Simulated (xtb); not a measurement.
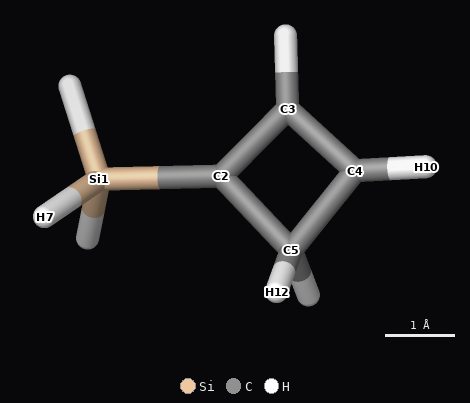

Figure 1. The structure as given in the input (stick view, seen at a tilt; atoms are numbered from 1 in the order of the input).

## Energy and gradient calculation, with input and output: C$_{4}$H$_{7}$Si

C$_{4}$H$_{7}$Si, multiplicity 2, computed with GFN0-xTB (xtb 6.7.1).

The geometry comes from this level: GFN2-xTB.

## Log
```
* xtb version 6.7.1
   ID    Z sym.   atoms
    1   14 Si     1
    2    6 C      2-5
    3    1 H      6-12

           -------------------------------------------------
          |                Calculation Setup                |
           -------------------------------------------------

          program call               : xtb --grad --gfn 0 -u 1 -- struc.xyz
          coordinate file            : struc.xyz
          omp threads                :                     1

           -------------------------------------------------
          |                 G F N 0 - x T B                 |
           -------------------------------------------------

      * Hamiltonian:
        H0-scaling (s, p, d)           2.000000    2.486800    2.270000
        zeta-weighting                 1.000000
      * Dispersion:
        s8                             2.850000
        a1                             0.800000
        a2                             4.600000
        s9                             0.000000
      * Repulsion:
        kExp                           1.500000
        rExp                           1.000000
      * Coulomb:
        alpha                          0.000000
        third order                    atomic
        anisotropic                    false
      * Polar bond correction:
        rad-shift                      0.053700
        strength                      -0.012900
        en-exp                         3.484700
        en-scale                       0.509700

          ...................................................
          :                      SETUP                      :
          :.................................................:
          :  # basis functions                  40          :
          :  # atomic orbitals                  39          :
          :  # shells                           25          :
          :  # electrons                        27          :
          :  electronic temp.          300.0000000     K    :
          :  accuracy                    1.0000000          :
          :  -> integral cutoff          0.2500000E+02      :
          :  -> integral neglect         0.1000000E-07      :
          ...................................................
  Checking positiv definite overlap ...  done.

         #    Occupation            Energy/Eh            Energy/eV
      -------------------------------------------------------------
         1        2.0000           -0.6413055             -17.4508
       ...           ...                  ...                  ...
         8        2.0000           -0.5059018             -13.7663
         9        2.0000           -0.4767188             -12.9722
        10        2.0000           -0.4743996             -12.9091
        11        2.0000           -0.4695652             -12.7775
        12        2.0000           -0.4545551             -12.3691
        13        2.0000           -0.4356129             -11.8536
        14        1.0000           -0.3690308             -10.0418 (HOMO)
        15                         -0.2482311              -6.7547 (LUMO)
        16                         -0.2297765              -6.2525
        17                         -0.2185473              -5.9470
        18                         -0.2089426              -5.6856
        19                         -0.1434275              -3.9029
       ...                                ...                  ...
        39                          0.7679777              20.8977
      -------------------------------------------------------------
                  HL-Gap            0.1207997 Eh            3.2871 eV
             Fermi-level            0.0000000 Eh            0.0000 eV

 EHT (total)                   0 d,  0 h,  0 min,  0.002 sec
 EHT setup                      ...        0 min,  0.000 sec (  2.415%)
 Coordination number            ...        0 min,  0.000 sec (  1.335%)
 EEQ model density              ...        0 min,  0.000 sec (  1.244%)
 D4 Dispersion                  ...        0 min,  0.000 sec (  4.797%)
 Integral evaluation            ...        0 min,  0.001 sec ( 28.020%)
 Cholesky factorization         ...        0 min,  0.000 sec (  1.334%)
 Zeroth order Hamiltonian       ...        0 min,  0.000 sec ( 10.310%)
 Gradient calculation           ...        0 min,  0.001 sec ( 46.598%)

         :::::::::::::::::::::::::::::::::::::::::::::::::::::
         ::                     SUMMARY                     ::
         :::::::::::::::::::::::::::::::::::::::::::::::::::::
         :: total energy             -14.051868999794 Eh    ::
         :: gradient norm              0.042463308472 Eh/a0 ::
         :: HOMO-LUMO gap              3.287126711310 eV    ::
         ::.................................................::
         :: H0 energy                -14.227817446634 Eh    ::
         :: repulsion energy           0.220251598426 Eh    ::
         :: electrostat energy        -0.041053667712 Eh    ::
         :: -> Gsolv                   0.000000000000 Eh    ::
         ::    -> Gsasa                0.000000000000 Eh    ::
         ::    -> Gshift               0.000000000000 Eh    ::
         :: dispersion energy         -0.003249483874 Eh    ::
         :: short-range corr.          0.000000000000 Eh    ::
         :: add. restraining           0.000000000000 Eh    ::
         :: total charge              -0.000000000000 e     ::
         :::::::::::::::::::::::::::::::::::::::::::::::::::::

           -------------------------------------------------
          |                Property Printout                |
           -------------------------------------------------

    * Orbital Energies and Occupations

         #    Occupation            Energy/Eh            Energy/eV
      -------------------------------------------------------------
         1        2.0000           -0.6413055             -17.4508
         2        2.0000           -0.6250967             -17.0097
         3        2.0000           -0.6079514             -16.5432
         4        2.0000           -0.5919761             -16.1085
         5        2.0000           -0.5747248             -15.6391
         6        2.0000           -0.5457320             -14.8501
         7        2.0000           -0.5258534             -14.3092
         8        2.0000           -0.5059018             -13.7663
         9        2.0000           -0.4767188             -12.9722
        10        2.0000           -0.4743996             -12.9091
        11        2.0000           -0.4695652             -12.7775
        12        2.0000           -0.4545551             -12.3691
        13        2.0000           -0.4356129             -11.8536
        14        1.0000           -0.3690308             -10.0418 (HOMO)
        15                         -0.2482311              -6.7547 (LUMO)
        16                         -0.2297765              -6.2525
        17                         -0.2185473              -5.9470
        18                         -0.2089426              -5.6856
        19                         -0.1434275              -3.9029
        20                         -0.1299160              -3.5352
        21                         -0.1034410              -2.8148
        22                         -0.1024669              -2.7883
        23                         -0.1006831              -2.7397
        24                         -0.0878152              -2.3896
        25                         -0.0832835              -2.2663
       ...                                ...                  ...
        39                          0.7679777              20.8977
      -------------------------------------------------------------
                  HL-Gap            0.1207997 Eh            3.2871 eV
             Fermi-level            0.0000000 Eh            0.0000 eV

     #   Z          covCN         q      C6AA      α(0)
     1  14 Si       3.635     0.494   137.984    21.745
     2   6 C        3.248    -0.237    35.074     9.570
     3   6 C        3.232    -0.047    29.925     8.861
     4   6 C        3.296    -0.132    31.337     8.962
     5   6 C        4.144    -0.006    23.083     6.910
     6   1 H        0.918    -0.105     5.735     3.745
     7   1 H        0.917    -0.105     5.750     3.750
     8   1 H        0.917    -0.106     5.766     3.756
     9   1 H        0.926     0.070     2.081     2.256
    10   1 H        0.926     0.083     1.949     2.183
    11   1 H        0.925     0.046     2.376     2.410
    12   1 H        0.925     0.045     2.380     2.412

 Mol. C6AA /au·bohr⁶  :       2161.577802
 Mol. C8AA /au·bohr⁸  :      68132.000808
 Mol. α(0) /au        :         76.560490

Wiberg/Mayer (AO) data.
largest (>0.10) Wiberg bond orders for each atom

 ---------------------------------------------------------------------------
     #   Z sym  total        # sym  WBO       # sym  WBO       # sym  WBO
 ---------------------------------------------------------------------------
     1  14 Si   3.859 --     2 C    1.038     6 H    0.892     8 H    0.890
                             7 H    0.889
     2   6 C    3.639 --     3 C    1.365     1 Si   1.038     5 C    0.980
                             4 C    0.212
     3   6 C    3.987 --     4 C    1.541     2 C    1.365     9 H    0.967
     4   6 C    3.803 --     3 C    1.541     5 C    1.017    10 H    0.971
                             2 C    0.212
     5   6 C    3.987 --     4 C    1.017     2 C    0.980    12 H    0.961
                            11 H    0.961
     6   1 H    0.908 --     1 Si   0.892
     7   1 H    0.908 --     1 Si   0.889
     8   1 H    0.908 --     1 Si   0.890
     9   1 H    0.988 --     3 C    0.967
    10   1 H    0.991 --     4 C    0.971
    11   1 H    0.989 --     5 C    0.961
    12   1 H    0.989 --     5 C    0.961
 ---------------------------------------------------------------------------

Topologies differ in total number of bonds
Writing topology from bond orders to xtbtopo.mol

 dipole moment from electron density (au)
     X       Y       Z
   0.7693  -0.0413  -0.1083  total (Debye):    1.977

           -------------------------------------------------
          | TOTAL ENERGY              -14.051868999794 Eh   |
          | GRADIENT NORM               0.042463308472 Eh/α |
          | HOMO-LUMO GAP               3.287126711310 eV   |
           -------------------------------------------------

------------------------------------------------------------------------
------------------------------------------------------------------------
 total:
 *  cpu-time:     0 d,  0 h,  0 min,  0.009 sec
 * ratio c/w:     1.000 speedup
 SCF:
 *  cpu-time:     0 d,  0 h,  0 min,  0.002 sec
 * ratio c/w:     0.999 speedup
```

## Standard error
```
normal termination of xtb
```

This output came from the following input.

## Input (struc.xyz)
```
12

Si    -1.963590     0.088960     0.223910
C     -0.116290     0.024980     0.131460
C      0.960940     0.120320     1.029620
C      1.918750    -0.048280     0.060680
C      0.870250    -0.170300    -1.020540
H     -2.347360     0.437290     1.591920
H     -2.534250    -1.214730    -0.140900
H     -2.468550     1.093570    -0.719490
H      1.004870     0.271940     2.093630
H      2.990790    -0.087120     0.040240
H      0.868900     0.620970    -1.770300
H      0.815540    -1.137590    -1.520220
```

Launched with:
```bash
xtb --grad --gfn 0 -u 1 -- struc.xyz > xtb.out
```

## Key numbers

| quantity | value |
| --- | --- |
| outcome | converged |
| electrons treated | 27 |
| total energy | −14.051869 hartree |
| dispersion energy | −0.003249 hartree |
| basis functions | 40 |
| largest force | 1.916 eV/Å |
| dipole moment | 1.98 D |
| hardware | 1 thread of Intel Xeon (Granite Rapids), 64 GiB of memory available, shared host |
| peak memory | 0.07 GiB |
